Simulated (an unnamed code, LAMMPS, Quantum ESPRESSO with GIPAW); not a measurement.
# From local structure to NMR parameters in P6Ca3O18

The model is a phosphate glass of 27 atoms, P6Ca3O18, relaxed by DFT.

```
P Ca O
1.0
     7.18096    0.00000    0.00000
     0.00000    7.18096    0.00000
     0.00000    0.00000    7.18096
P Ca O
6 3 18
Direct
  0.57262 0.41233 0.64881
  0.63344 0.87926 0.12917
  0.98539 0.35392 0.64732
  0.05925 0.34108 0.07568
  0.66321 0.80947 0.53996
  0.06406 0.75528 0.56485
  0.32161 0.10168 0.39054
  0.54789 0.44743 0.12910
  0.13763 0.80825 0.04764
  0.99319 0.54429 0.53348
  0.48563 0.37575 0.46183
  0.14097 0.14681 0.10333
  0.86861 0.86564 0.59398
  0.53045 0.95894 0.58560
  0.47503 0.36567 0.82423
  0.14902 0.82211 0.38644
  0.47777 0.75885 0.04921
  0.17164 0.76691 0.73989
  0.82043 0.86419 0.03895
  0.19701 0.48977 0.14049
  0.63346 0.62771 0.66024
  0.85784 0.36925 0.12500
  0.66601 0.74361 0.33321
  0.05901 0.39179 0.84323
  0.08339 0.20423 0.54760
  0.77205 0.30791 0.65385
  0.56858 0.06825 0.19499
```

Atoms are numbered through the whole cell, in this order.

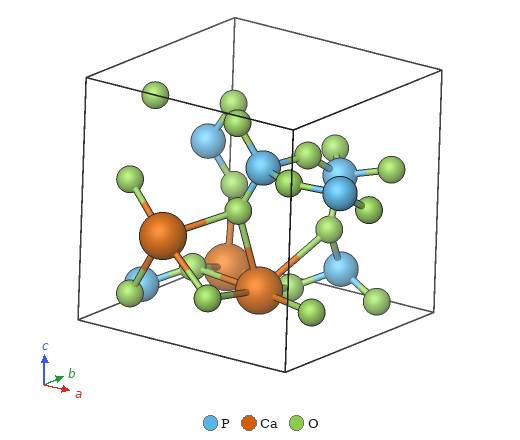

The relaxed model (phosphorus blue, calcium orange, oxygen green). Bonds to atoms that aren't drawn are left out.

```
atom  surroundings   further  mean bond (Å)  bridge angle (°)
  P1            Q2  next 2 P          1.553               142
  P2            Q1  next 1 P          1.576               128
  P3            Q3  next 3 P          1.540               143
  P4            Q1  next 1 P          1.566               150
  P5            Q3  next 3 P          1.547               134
  P6            Q2  next 2 P          1.554               134
```

Q: Estimate the NMR parameters of these atoms (PBEsol; GIPAW shieldings, PAW field gradients).

σ_iso holds no macroscopic shape term. These nuclei have spin ½ and no quadrupolar coupling.

```
atom  σ_iso (ppm)  span (ppm)
  P1        315.9       300.2
  P2        281.9       215.6
  P3        348.1       197.0
  P4        289.4       201.1
  P5        323.8       218.1
  P6        313.1       270.7
```

The mean 31P shift (read from the shieldings) falls with the number of bridging anions, by 21 to 29 ppm per bridge from Q1 to Q3, the order on which Qn assignments rest, though with so few atoms angles weigh in as well. The shares of structural units belong to this one small cell, cooled at 20 K/ps, and are not those of a real glass. The cell's shape was held, which leaves principal stresses that differ by up to 4.9 GPa. The response used a single k-point, (¼, ¼, ¼). In tests on three oxide cells of about 25 atoms that left errors of 1 to 3.5 ppm on Si and Al, under 1 ppm on B, Li and H and 5 to 12 ppm on O (r.m.s., against a shifted 2×2×2 mesh); other nuclei were not tested. Spans missed by up to 10 ppm on Si and Al and by tens of ppm on O, so none are given for anions.

Simulated data, not a measurement (program: the unnamed code and Quantum ESPRESSO with GIPAW).

Measured cost of this study's runs, whether or not they are used above (PBEsol, CaP2O6, 27 atoms), on shared hosts:

| program | run | k-mesh | cutoff | hardware | wall time |
| --- | --- | --- | --- | --- | --- |
| unnamed code | SCF and fields at the nuclei | 2×2×2 | 420 eV | 2 threads of Intel Xeon at 2.30GHz | 11 s |

Each time is that of one step. Some steps read the files of earlier runs, which need not all be listed here.

[Logs are printed without paths, hosts, clocks, repeated set-up lines and the standing remarks that a program may print on its own settings, such as how far it seeks lower states.]

[Hosts, paths, dates, database ids (printed as entryN), source tags and the programs' standing remarks are cut or masked in the printed files.]

[Where a shifted k mesh is named, it is that of the shielding runs; field gradients and relaxations by the unnamed code can have run on the unshifted mesh.]

[This study's Quantum ESPRESSO runs used a patched development version (8.0dev).]
